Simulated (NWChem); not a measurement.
**Single-point calculation of BH$_{2}$F**

- system: BH$_{2}$F
- method: MP2/pcseg-1, RHF (NWChem 7.3.0)

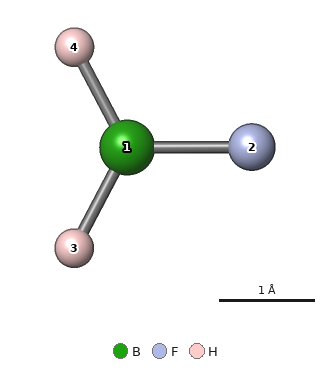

Figure 1. The structure as given in the input (ball-and-stick view, seen on its broad side; atoms are numbered from 1 in the order of the input).

Summary:

```tsv
quantity	value
outcome	converged
total energy	−125.556853 hartree
SCF energy	−125.287257 hartree
correlation energy	−0.269596 hartree
basis functions	38
hardware	1 thread of Intel Xeon @ 2.90GHz (Ice Lake), 16 GiB of memory available, shared host
wall time	1.4 s
peak memory	0.1 GiB
```

The input:
```
start test
title "BFH2"
memory stack 880 mb heap 220 mb global 1100 mb

geometry units angstrom noautosym nocenter noautoz
   B      1.841290    -1.218410     3.757510
   F      1.482600    -2.396830     3.292190
   H      1.120070    -0.688590     4.553120
   H      2.867050    -0.748110     3.356690
end

basis "ao basis" spherical bse
   * library pcseg-1
end

scf
   thresh 1e-08
   maxiter 80
   noprint "final vectors analysis"
end

mp2
   freeze core 2
   tight
end

task mp2 energy
```

Launched with:
```bash
nwchem test.nw > test.out
```

Output:
```
Northwest Computational Chemistry Package (NWChem) 7.3.0
             --------------------------------------------------------

           Job information
           ---------------

    nwchem branch   = 7.3.0
    use scalapack   = T
    input           = test.nw
    prefix          = test.
    data base       = ./test.db
    status          = startup
    nproc           =        1

           Memory information
           ------------------

    heap     =     28835838 doubles =      220.0 Mbytes
    stack    =    115343355 doubles =      880.0 Mbytes
    global   =    144179200 doubles =     1100.0 Mbytes (distinct from heap & stack)
    total    =    288358393 doubles =     2200.0 Mbytes
    verify   = yes
    hardfail = no

           Directory information
           ---------------------

  0 permanent = .
  0 scratch   = .

                                NWChem Input Module
                                -------------------

                                       BFH2
                                       ----

 Scaling coordinates for geometry "geometry" by  1.889725989
 (inverse scale =  0.529177249)

                             Geometry "geometry" -> ""
                             -------------------------

 Output coordinates in angstroms (scale by  1.889725989 to convert to a.u.)

  No.       Tag          Charge          X              Y              Z
 ---- ---------------- ---------- -------------- -------------- --------------
    1 B                    5.0000     1.84129000    -1.21841000     3.75751000
    2 F                    9.0000     1.48260000    -2.39683000     3.29219000
    3 H                    1.0000     1.12007000    -0.68859000     4.55312000
    4 H                    1.0000     2.86705000    -0.74811000     3.35669000

      Atomic Mass
      -----------

      B                 11.009310
      F                 18.998400
      H                  1.007825

 Effective nuclear repulsion energy (a.u.)      27.1757608412

            Nuclear Dipole moment (a.u.)
            ----------------------------
        X                 Y               Z
 ---------------- ---------------- ----------------
    50.1476018672   -54.9914420074   106.4427280396

            XYZ format geometry
            -------------------
     4
 geometry
 B                     1.84129000    -1.21841000     3.75751000
 F                     1.48260000    -2.39683000     3.29219000
 H                     1.12007000    -0.68859000     4.55312000
 H                     2.86705000    -0.74811000     3.35669000

 ==============================================================================
                                internuclear distances
 ------------------------------------------------------------------------------
       center one      |      center two      | atomic units |  angstroms
 ------------------------------------------------------------------------------
    2 F                |   1 B                |     2.48831  |     1.31676
    3 H                |   1 B                |     2.26283  |     1.19744
    4 H                |   1 B                |     2.26296  |     1.19751
 ------------------------------------------------------------------------------
                         number of included internuclear distances:          3
 ==============================================================================

 ==============================================================================
                                 internuclear angles
 ------------------------------------------------------------------------------
        center 1       |       center 2       |       center 3       |  degrees
 ------------------------------------------------------------------------------
    2 F                |   1 B                |   3 H                |   117.82
    2 F                |   1 B                |   4 H                |   117.81
    3 H                |   1 B                |   4 H                |   124.37
 ------------------------------------------------------------------------------
                            number of included internuclear angles:          3
 ==============================================================================

 Summary of "ao basis" -> "" (spherical)
 ------------------------------------------------------------------------------
       Tag                 Description            Shells   Functions and Types
 ---------------- ------------------------------  ------  ---------------------
 *                          pcseg-1                   on all atoms

                      Basis "ao basis" -> "ao basis" (spherical)
                      -----
  [basis functions not shown]

 Summary of "ao basis" -> "ao basis" (spherical)
 ------------------------------------------------------------------------------
       Tag                 Description            Shells   Functions and Types
 ---------------- ------------------------------  ------  ---------------------
 B                          pcseg-1                  6       14   3s2p1d
 F                          pcseg-1                  6       14   3s2p1d
 H                          pcseg-1                  3        5   2s1p

                                 NWChem SCF Module
                                 -----------------

                                       BFH2

  ao basis        = "ao basis"
  functions       =    38
  atoms           =     4
  closed shells   =     8
  open shells     =     0
  charge          =   0.00
  wavefunction    = RHF
  input vectors   = atomic
  output vectors  = ./test.movecs
  use symmetry    = F
  symmetry adapt  = F

 Summary of "ao basis" -> "ao basis" (spherical)
 ------------------------------------------------------------------------------
       Tag                 Description            Shells   Functions and Types
 ---------------- ------------------------------  ------  ---------------------
 B                          pcseg-1                  6       14   3s2p1d
 F                          pcseg-1                  6       14   3s2p1d
 H                          pcseg-1                  3        5   2s1p

 Forming initial guess at       0.0s

      Superposition of Atomic Density Guess
      -------------------------------------

 Sum of atomic energies:        -124.86722775

      Non-variational initial energy
      ------------------------------

 Total energy =    -125.303661
 1-e energy   =    -225.756201
 2-e energy   =      73.276780
 HOMO         =      -0.380396
 LUMO         =      -0.001290

 Starting SCF solution at       0.1s

 ----------------------------------------------
         Quadratically convergent ROHF

 Convergence threshold     :          1.000E-08
 Maximum no. of iterations :           80
 Final Fock-matrix accuracy:          1.000E-10
 ----------------------------------------------

              iter       energy          gnorm     gmax       time
             ----- ------------------- --------- --------- --------
                 1     -125.2524103361  7.39D-01  2.92D-01      0.1
                 2     -125.2831868223  2.28D-01  7.88D-02      0.2
                 3     -125.2872467773  1.02D-02  3.58D-03      0.3
                 4     -125.2872574280  3.65D-05  1.32D-05      0.5
                 5     -125.2872574281  9.37D-10  3.93D-10      0.7

       Final RHF  results
       ------------------

         Total SCF energy =   -125.287257428126
      One-electron energy =   -227.138269864481
      Two-electron energy =     74.675251595112
 Nuclear repulsion energy =     27.175760841243

        Time for solution =      0.7s

             Final eigenvalues
             -----------------

              1
    1  -26.2862
    2   -7.6703
    3   -1.6302
    4   -0.7995
    5   -0.7101
    6   -0.6794
    7   -0.6300
    8   -0.4883
    9    0.0907
   10    0.2045
   11    0.2331
   12    0.3012
   13    0.3425
   14    0.4343
   15    0.4548
   16    0.7491
   17    0.8256
   18    0.8805

 center of mass
 --------------
 x =   3.09551373 y =  -3.56412198 z =   6.60246770

 moments of inertia (a.u.)
 ------------------
          54.643827048336         -13.522588795995          -1.652144502433
         -13.522588795995          19.263162768547         -17.912227872567
          -1.652144502433         -17.912227872567          54.710904355581

  Mulliken analysis of the total density
  --------------------------------------

    Atom       Charge   Shell Charges
 -----------   ------   -------------------------------------------------------
    1 B    5     4.42   2.00  0.65  0.27  1.32  0.10  0.09
    2 F    9     9.35   2.00  0.95  0.96  3.45  1.99  0.01
    3 H    1     1.12   0.80  0.31  0.01
    4 H    1     1.12   0.80  0.31  0.01

       Multipole analysis of the density wrt the origin
       ------------------------------------------------

     L   x y z        total         open         nuclear
     -   - - -        -----         ----         -------
     0   0 0 0     -0.000000      0.000000     16.000000

     1   1 0 0      0.112255      0.000000     50.147602
     1   0 1 0      0.369063      0.000000    -54.991442
     1   0 0 1      0.145804      0.000000    106.442728

     2   2 0 0     -8.544676      0.000000    165.016031
     2   1 1 0      0.318301      0.000000   -164.680452
     2   1 0 1      1.785692      0.000000    332.987274
     2   0 2 0    -12.117105      0.000000    214.833750
     2   0 1 1      1.291005      0.000000   -355.516318
     2   0 0 2     -6.808613      0.000000    714.710353

                   NWChem MP2 Semi-direct Energy/Gradient Module
                   ---------------------------------------------

                                       BFH2

  Basis functions       =     38
  Molecular orbitals    =     38
  Frozen core           =      2
  Frozen virtuals       =      0
  Active alpha occupied =      6
  Active beta occupied  =      6
  Active alpha virtual  =     30
  Active beta virtual   =     30
  Use MO symmetry       = F
  Use skeleton AO sym   = F

  AO/Fock/Back tols     =   1.0D-11  1.0D-11  1.0D-11

 GA uses MA = F    GA memory limited = T

 Available:
  local mem=  1.26D+08
 global mem=  1.44D+08
 local disk=  0.00D+00
   1 passes of   6:        2097152                       7535                    456018.
   1 passes of   6: M    126154486           G      144176312           F     124057334.

 Semi-direct pass number   1 of   1  for RHF alpha+beta  at        0.8s
 Done moints_semi at        0.9s
 Done maket at        0.9s
 Done multipass loop at        0.9s

          -------------------------------------------
          SCF energy                -125.287257428126
          Correlation energy          -0.269595650843
          Singlet pairs               -0.171914512506
          Triplet pairs               -0.097681138337
          Total MP2 energy          -125.556853078970
          -------------------------------------------

          ---------------------------------------------------
                    Spin Component Scaled (SCS) MP2
          Same spin pairs                     -0.065120758891
          Same spin scaling factor             0.333333333333
          Opposite spin pairs                 -0.204474891952
          Opposite spin scaling fact.          1.200000000000
          SCS-MP2 correlation energy          -0.267076789973
          Total SCS-MP2 energy              -125.554334218099
          ---------------------------------------------------

 -----------------------
 Task  times  cpu:        0.9s     wall:        0.9s
 Total times  cpu:        0.9s     wall:        0.9s
```
